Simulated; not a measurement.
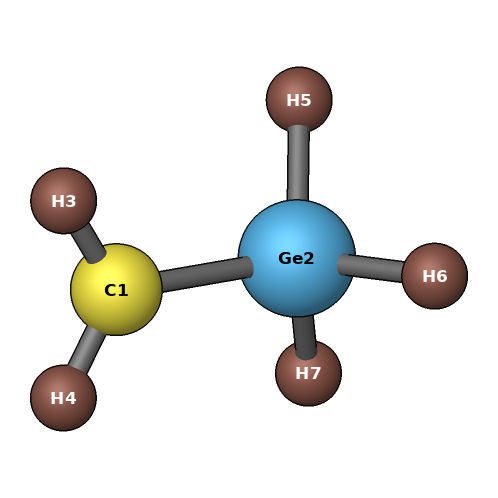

The questions are on Mulliken charges. State: neutral, doublet. Computed geometry: PBE0-D4/def2-TZVP optimisation. No frequency run is at hand to confirm it as a minimum. Properties computed with UKS PBE0-D4/def2-TZVP.

Give the Mulliken charges atom by atom.

```json
{"atom": "C1", "value (e)": "−0.39"}
{"atom": "Ge2", "value (e)": "0.09"}
{"atom": "H3", "value (e)": "0.15"}
{"atom": "H4", "value (e)": "0.15"}
{"atom": "H5", "value (e)": "0.00"}
{"atom": "H6", "value (e)": "0.00"}
{"atom": "H7", "value (e)": "0.00"}
```

Mulliken values depend strongly on the basis set and can even reverse the polarity of a bond.

Timing: the PBE0-D4/def2-TZVP relaxation behind this (7 atoms in its input) needed 7 s on 4 threads (processor not recorded). The program was a development build.
